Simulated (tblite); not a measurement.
# Frequency calculation, with input and output: C3H11NP2Si2

System: C3H11NP2Si2.
Method: GFN2-xTB harmonic vibrations, gas phase (tblite 0.8.0).

It belongs to a series of runs on one base structure; here: H on Si replaced by PH2.

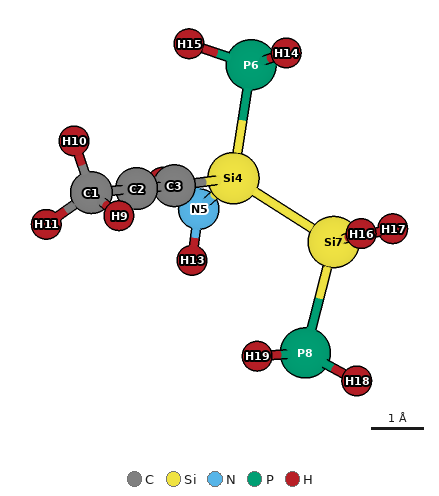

*The structure as given in the input (ball-and-stick view, seen at a tilt; atoms are numbered from 1 in the order of the input).*

Input file
```
{"job": {"kind": "ir", "xc": "GFN2-xTB", "basis": "xTB"}, "charge": 0, "multiplicity": 1}
C      3.189029    -1.695106     0.329617
C      2.031585    -0.830635     0.354370
C      1.059329    -0.114970     0.376628
Si    -0.412000     1.031486     0.377778
N     -1.125673     1.258328     1.931111
P      0.285185     3.109112    -0.173542
Si    -2.077657     0.161468    -0.996836
P     -3.076437    -1.453481     0.195441
H      3.086581    -2.433062    -0.465684
H      4.089165    -1.106851     0.152810
H      3.287558    -2.214351     1.282529
H     -0.694239     1.840146     2.630836
H     -1.637558     0.503028     2.357848
H      0.638075     2.750047    -1.460078
H      1.572467     2.912612     0.286852
H     -1.564691    -0.378938    -2.267085
H     -3.164261     1.072403    -1.375469
H     -3.550564    -2.157355    -0.892047
H     -1.945698    -2.244629     0.288802
```

The first line tells a small driver script what to run in tblite; the rest is the geometry in Å.

Run on 1 CPU thread, shared host.

Command:
```bash
OMP_NUM_THREADS=1 python <driver script> task.json out
```

What the program printed
```
mode    cm-1     km/mol
  1     -41.6      0.00
  2      18.1      0.69
  3      45.1      0.68
  4      50.7      5.26
  5      61.8      1.95
  6      63.3      3.86
  7     101.6      7.33
  8     111.2      2.14
  9     141.0      3.13
 10     158.6      1.33
 11     216.3     23.52
 12     226.9     22.47
 13     253.5     41.84
 14     322.9     11.99
 15     328.3      8.25
 16     352.3     11.15
 17     363.9      4.09
 18     441.2    136.28
 19     467.3     82.87
 20     500.6     55.02
 21     517.7     10.43
 22     554.0     95.84
 23     604.3    245.40
 24     670.1     66.69
 25     690.1     27.54
 26     696.9      9.65
 27     713.8    102.75
 28     791.8    181.79
 29     805.7    141.31
 30     888.5    110.19
 31    1012.4      5.72
 32    1014.0      3.47
 33    1088.1      0.78
 34    1152.1     14.25
 35    1158.3     11.92
 36    1381.7      2.66
 37    1446.9      6.81
 38    1447.2      7.25
 39    1505.7     62.23
 40    2159.9    256.18
 41    2208.8    166.81
 42    2296.4    298.69
 43    2307.7    185.72
 44    2311.6     52.57
 45    2400.3    110.97
 46    2403.6    171.88
 47    3004.7     14.00
 48    3005.7     14.37
 49    3012.2     24.13
 50    3462.6      6.74
 51    3502.5      2.55
```

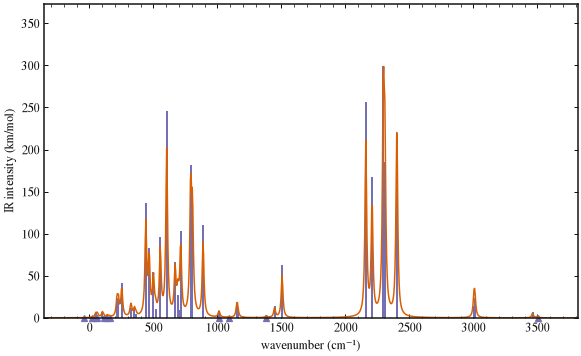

*Harmonic infrared spectrum, unscaled: sticks (degenerate modes added up, dark ones marked on the axis) with a Lorentzian envelope of 16 cm⁻¹ full width, scaled to the tallest stick; imaginary modes are drawn at negative wavenumbers.*

51 modes from 42i to 3502 cm⁻¹, 1 imaginary beyond 8i (42i cm⁻¹): not a clean minimum; so soft a mode can be a shallow saddle, an incomplete relaxation or noise of the force constants. The strongest line is at 2296 cm⁻¹ (299 km/mol).

Results in brief

- outcome: converged
- total energy: −636.2234 eV
- zero-point energy: 77.8260 kcal/mol
- wall time: 2 s
- peak memory: 0.18 GiB

Hardware used: one thread of Arm Neoverse N1. The machine was shared with other jobs.
